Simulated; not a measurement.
## Single-point calculation, with input and output: SiH2Cl

System: SiH2Cl, multiplicity 2.
Method: r2SCAN/def2-TZVP, UKS.

The geometry was optimised with PBE0/def2-SVP.

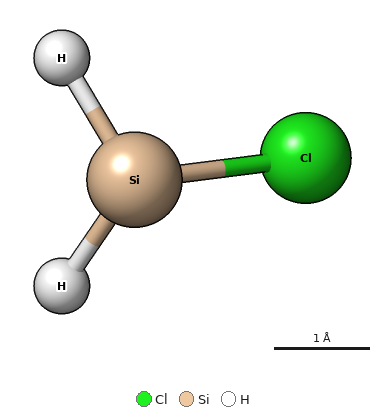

**Figure 1.** The structure (ball-and-stick view, seen at a tilt).

**Results in brief**

```tsv
quantity	value
outcome	converged
total energy	−750.850438 hartree
basis functions	86
⟨S²⟩	0.754
SCF solution under orbital rotations	stable
hardware	1 thread of Arm Neoverse V2, 112 GiB of memory available, shared host
wall time	4.2 s
peak memory	0.16 GiB
```

**Input**
```yaml
crystal:
  periodic: [false, false, false]
  atoms:
    - {symbol: Cl, position_ang: [-1.059622, -0.394205, 1.632534]}
    - {symbol: Si, position_ang: [0.126124, -0.064437, -0.031386]}
    - {symbol: H, position_ang: [0.367724, -1.367961, -0.723064]}
    - {symbol: H, position_ang: [1.414973, 0.555903, 0.404515]}
basis:
  gaussian:
    orbitals: def2-TZVP
magnetization:
  spin_polarized: true
  initial_magnetization: 1
hamiltonian:
  xc: {name: r2SCAN}
```

Launch command:
```bash
dft run in.yaml --threads 1 --pin off --max-ram 3480MiB --events-out events.jsonl --progress --plain --runs-dir runs
```

**Log**
```
Functional definition: r2SCAN
  name "r2SCAN"
  parameter k0 = 0.174
  parameter k1 = 0.065
  parameter a1 = 4.9479
  exchange = r2scan_x(k0 = k0, k1 = k1, a1 = a1)
  correlation = r2scan_c
596 factors; their error is unknown
mean field evaluation 1: about -20431.0855 eV, gradient 9.3e0 eV
mean field evaluation 2: about -20431.4461 eV, gradient 6.7e0 eV
mean field evaluation 4: about -20431.6867 eV, gradient 7.1e-1 eV
mean field evaluation 8: about -20431.6812 eV, gradient 7.4e-2 eV
mean field evaluation 16: about -20431.6813 eV, gradient 5.2e-5 eV
mean field -20431.68126371 eV, -750.8504373503 hartree, gradient 5.2e-5 eV, S^2 0.753666; 0 other end points of the search recorded, 0 dependent functions left out
reference -20431.68127517 eV, -750.8504377716 hartree; 17, 16 occupied and 69, 70 virtual orbitals, 596 factors
Total energy: -20431.68127517 eV, -750.8504377716 hartree
```
